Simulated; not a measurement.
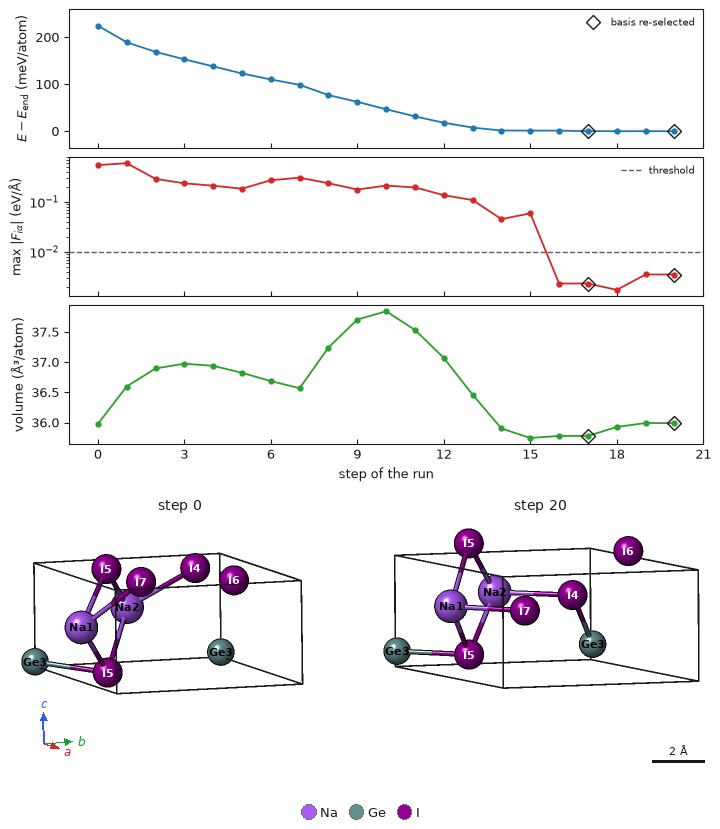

First and last geometry of a relaxation of a crystal of Na2GeI4 (built on the K2PdCl4-123 type type), with the history of the run. Style: ball-and-stick. Shown: the cell of the calculation, slightly off an axis.

Case: shaken.

Theory: DFT, PBEsol, plane waves, PAW. Set-up: plane-wave cutoff 420 eV; k-point mesh 2 × 2 × 4; occupations fermi dirac; smearing width 0.05 eV; no spin polarisation; cell and atoms relaxed; force threshold 0.01 eV/Å; at most 120 steps.

Question: Did the run converge, and what did it change?

Answer: It converged. After 18 accepted moves (20 points after the start) the energy has fallen by 225 meV per atom. Largest force component: 0.55 eV/Å at the start, 0.0035 eV/Å at the end. Pressure: 0.31 GPa at the start and 0.01 GPa at the end. The SCF was repeated twice at an unchanged geometry on a basis and grid sized afresh for the cell, which shifted the energy by 1.0 meV per atom at most. The atom that moves furthest relative to the cell is I7 (1.55 Å roughly along −c). By element the largest moves are I 1.55 Å, Na 0.61 Å, Ge 0.41 Å. The drawn cell changes at constant volume: a 7.978 → 7.812 Å (−2.1 %), b 7.829 → 7.812 Å (−0.2 %), c 4.035 → 4.344 Å (+7.7 %), α 90.5° → 90.0°, β 91.8° → 90.0°, γ 89.8° → 71.9°. Some distances before and after: Na1–I7 3.370 → 5.379 Å, Na2–I7 3.549 → 5.377 Å, Ge3–I7 4.798 → 3.009 Å, Na1–I4 3.634 → 5.376 Å. New near contacts form, among them: Ge3–I4 (4.54 → 3.01 Å), Ge3–I7 (4.80 → 3.01 Å). Near contacts open, among them: Na1–I4 (3.63 → 5.38 Å), Na1–I7 (3.37 → 5.38 Å), Na2–I7 (3.55 → 5.38 Å). Among the angles between lasting bonds that change: I4–Ge3–I7 167.2° → 87.6°, I4–Na1–I7 111.2° → 180.0°, I4–Na2–I7 116.3° → 180.0°. The space group (tolerance 0.01 Å) goes from P1 (No. 1) to Cmmm (No. 65).

The PBEsol relaxation behind this (7 atoms in its input) took 2.3 min of wall time on 4 threads of Arm Neoverse N1, with a peak memory of 0.72 GiB. Launch command: `dft run input.yaml --threads 4 --pin off --max-ram 4608MiB --backend cpu --events-out ev --progress --plain --runs-dir out`. The host was shared, so the time is rough. The program was a development build.
